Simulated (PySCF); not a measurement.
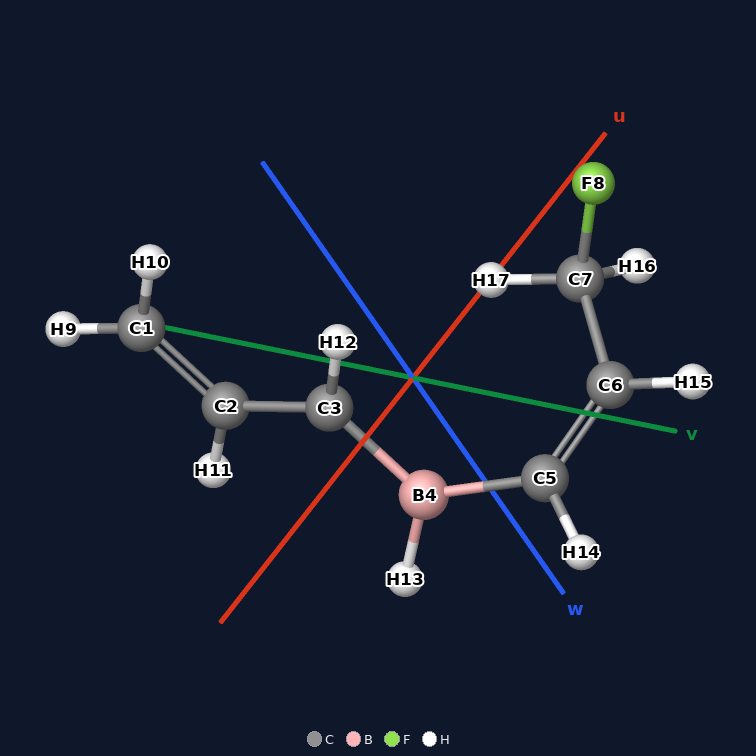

The lines u, v and w are the principal axes of the g tensor. Charge 0, doublet. The computed structure is the end point of a GFN2-xTB optimisation. No frequency run is at hand to confirm it as a minimum. Method: UKS B3LYP, pcH-1 on B C F H, non-relativistic, mean-field spin-orbit, GIAO (PySCF 2.14.0).

Along which axis does g lie farthest from the free-electron value?

Answer. Along w: the shift is 656 ppm.

Give the principal values and shifts.

| axis | g | shift (ppm) |
| --- | --- | --- |
| u | 2.00230 | −15 |
| v | 2.00264 | 325 |
| w | 2.00298 | 656 |

The geometry is semi-empirical. Around B such bond lengths and angles can be off by a tenth of an ångström or more and by several degrees, and values that hang on the shape move with them.

Cost: the PySCF run behind this (17 atoms in its input) took 82 s on one thread of Arm Neoverse V1, with a peak memory of 0.96 GiB. The host was shared with other jobs.
